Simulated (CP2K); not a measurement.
# AlSiH4O (SMILES [AlH][O][SiH3]) at GFN2-xTB

Aim: the vertical electron affinity of AlSiH4O at GFN2-xTB, from 2 runs. 

Program for the calculation: CP2K 2026.2.

2 further runs of the same task are left out: 1 that didn't finish, 1 set aside as unsound or not needed.

## Step 1: The molecule

AlSiH4O: 7 atoms, total charge 0, spin state doublet. SMILES: `[AlH][O][SiH3]`. Geometry: relaxed at PBE0-D4/def2-TZVP. This is one conformer, not always the lowest.

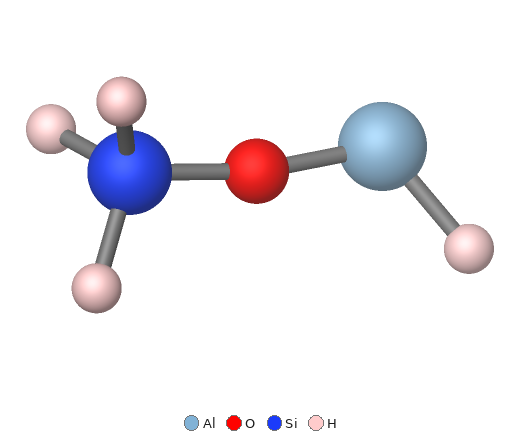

Viewed from a chosen angle; aluminium light blue, oxygen red, silicon blue, hydrogen pink.

## Step 2: A single-point energy at GFN2-xTB

Contents of mol.inp:

```
&GLOBAL
    PROJECT_NAME mol
    RUN_TYPE ENERGY
    PRINT_LEVEL MEDIUM
&END GLOBAL

&FORCE_EVAL
    METHOD QUICKSTEP
    &DFT
        CHARGE 0
        MULTIPLICITY 2
        UKS T
        ! Quickstep
        &QS
            METHOD XTB
            EPS_DEFAULT 1.0E-10
            &XTB
                GFN_TYPE TBLITE
                &TBLITE
                    METHOD GFN2
                &END TBLITE
                CHECK_ATOMIC_CHARGES F
            &END XTB
        &END QS
        &POISSON
            PERIODIC NONE
            POISSON_SOLVER ANALYTIC
        &END POISSON
        ! self-consistent field
        &SCF
            SCF_GUESS ATOMIC
            EPS_SCF 1.0E-06
            MAX_SCF 150
            ADDED_MOS 8
            &DIAGONALIZATION
                ALGORITHM STANDARD
            &END DIAGONALIZATION
            &MIXING
                METHOD DIRECT_P_MIXING
                ALPHA 0.4
            &END MIXING
            &SMEAR ON
                METHOD FERMI_DIRAC
                ELECTRONIC_TEMPERATURE [K] 300
                FIXED_MAGNETIC_MOMENT 1.0
            &END SMEAR
        &END SCF
        &PRINT
            &MOMENTS
                PERIODIC F
                REFERENCE COM
                MAX_MOMENT 1
            &END MOMENTS
            &MO ON
                ENERGIES T
                OCCUPATION_NUMBERS T
                NDIGITS 6
                &EACH
                    QS_SCF 0
                &END EACH
                ADD_LAST NUMERIC
            &END MO
            &HIRSHFELD OFF
            &END HIRSHFELD
        &END PRINT
    &END DFT
    ! structure
    &SUBSYS
        ! box in angstrom
        &CELL
            ABC [angstrom] 12.6 11 11
            PERIODIC NONE
        &END CELL
        &COORD
            Al    -1.643700    -1.503700    -0.201100
            O     -0.403000    -0.368600    -0.047300
            Si     0.870900     0.567400     0.335800
            H     -2.580100    -1.352800    -1.500200
            H      1.204400     1.463600    -0.802700
            H      0.554900     1.401200     1.526200
            H      2.057800    -0.275200     0.643500
        &END COORD
        &TOPOLOGY
            &CENTER_COORDINATES
            &END CENTER_COORDINATES
        &END TOPOLOGY
    &END SUBSYS
&END FORCE_EVAL
```

Launch:

```sh
OMP_NUM_THREADS=1 cp2k.psmp -i mol.inp -o mol.out
```

What it wrote:

```text
CP2K| version string:                                       CP2K version 2026.2
[...]
 GLOBAL| Method name                                                        CP2K
[...]
 GLOBAL| Run type                                                         ENERGY
[...]
                             - Atoms:                                          7
[...]
                             - Spherical basis functions:                     26
[...]
 Number of electrons:                                                          9
[...]
  *** SCF run converged in    16 steps ***
[...]
  Fermi energy:                                                -0.29200958775374
[...]
 TB_DIPOLE| Moment [Debye]          0.16923063      -0.73495918       1.03485040
 TB_DIPOLE| Derivative [a.u.]       0.00000000       0.00000000       0.00000000
[...]
 ENERGY| Total FORCE_EVAL ( QS ) energy [hartree]             -8.969537975624917
[...]
```

Wall time 0.22 s (1 thread of Arm Neoverse V2, shared host).

## Step 3: The singlet anion at the same level

Contents of qs.inp:

```
&GLOBAL
  PROJECT qs
  RUN_TYPE ENERGY
  PRINT_LEVEL MEDIUM
&END GLOBAL

&FORCE_EVAL
  METHOD QS
  &DFT
    CHARGE -1
    MULTIPLICITY 1
    &QS
      METHOD XTB
      EPS_DEFAULT 1.0E-10
      &XTB
        GFN_TYPE TBLITE
        &TBLITE
          METHOD GFN2
        &END TBLITE
        CHECK_ATOMIC_CHARGES F
      &END XTB
    &END QS
    # cluster boundary conditions
    &POISSON
      PERIODIC NONE
      POISSON_SOLVER ANALYTIC
    &END POISSON
    &SCF
      SCF_GUESS ATOMIC
      EPS_SCF 1.0E-06
      MAX_SCF 150
      ADDED_MOS 8
      &DIAGONALIZATION
        ALGORITHM STANDARD
      &END DIAGONALIZATION
      &MIXING
        METHOD DIRECT_P_MIXING
        ALPHA 0.4
      &END MIXING
      &SMEAR ON
        METHOD FERMI_DIRAC
        ELECTRONIC_TEMPERATURE [K] 300
      &END SMEAR
    &END SCF
    # extra output
    &PRINT
      &MOMENTS
        PERIODIC F
        REFERENCE COM
        MAX_MOMENT 1
      &END MOMENTS
      &MO ON
        ENERGIES T
        OCCUPATION_NUMBERS T
        NDIGITS 6
        &EACH
          QS_SCF 0
        &END EACH
        ADD_LAST NUMERIC
      &END MO
      &HIRSHFELD OFF
      &END HIRSHFELD
    &END PRINT
  &END DFT
  # structure
  &SUBSYS
    &CELL
      ABC [angstrom] 12.6 11 11
      PERIODIC NONE
    &END CELL
    &COORD
      Al    -1.643700    -1.503700    -0.201100
      O     -0.403000    -0.368600    -0.047300
      Si     0.870900     0.567400     0.335800
      H     -2.580100    -1.352800    -1.500200
      H      1.204400     1.463600    -0.802700
      H      0.554900     1.401200     1.526200
      H      2.057800    -0.275200     0.643500
    &END COORD
    &TOPOLOGY
      &CENTER_COORDINATES
      &END CENTER_COORDINATES
    &END TOPOLOGY
  &END SUBSYS
&END FORCE_EVAL
```

Launch:

```sh
OMP_NUM_THREADS=1 cp2k.psmp qs.inp > qs.out
```

What it wrote:

```text
CP2K| version string:                                       CP2K version 2026.2
[...]
 GLOBAL| Method name                                                        CP2K
[...]
 GLOBAL| Run type                                                         ENERGY
[...]
                             - Atoms:                                          7
[...]
                             - Spherical basis functions:                     26
[...]
 Number of electrons:                                                         18
[...]
  *** SCF run converged in    26 steps ***
[...]
  Fermi energy:                                                -0.00930509836824
[...]
 TB_DIPOLE| Moment [Debye]          3.02468247       0.60595095       2.88669384
 TB_DIPOLE| Derivative [a.u.]       0.00000000       0.00000000       0.00000000
[...]
 ENERGY| Total FORCE_EVAL ( QS ) energy [hartree]             -9.132246533398222
[...]
```

It took 0.22 s on 1 thread of Arm Neoverse V2, shared host.

## Step 4: Outcome

At GFN2-xTB:

| quantity | value |
| --- | --- |
| doublet AlSiH4O: total energy | -8.96954 Eh |
| doublet AlSiH4O: dipole moment (from atomic charges alone) | 1.28 D |
| doublet AlSiH4O: HOMO energy (highest over α and β) | -8.79 eV |
| doublet AlSiH4O: LUMO energy (lowest over α and β) | -8.20 eV |
| doublet AlSiH4O: dispersion energy | -9.94 kJ/mol |
| singlet anion: total energy | -9.13225 Eh |
| singlet anion: HOMO energy | -0.90 eV |
| singlet anion: LUMO energy | 0.40 eV |
| singlet anion: HOMO–LUMO gap | 1.30 eV |
| singlet anion: dispersion energy | -15.33 kJ/mol |
| vertical electron affinity (to the singlet anion) | 4.428 eV |

At fixed nuclei the extra electron is bound by 4.43 eV (102 kcal/mol). A minimal valence basis can't be trusted even for the sign of an electron affinity. No empirical shift is applied, and without it xTB methods put this difference several eV too high. The dipole (doublet AlSiH4O) comes from point charges on the atoms alone, without atomic dipoles, so it is partial.
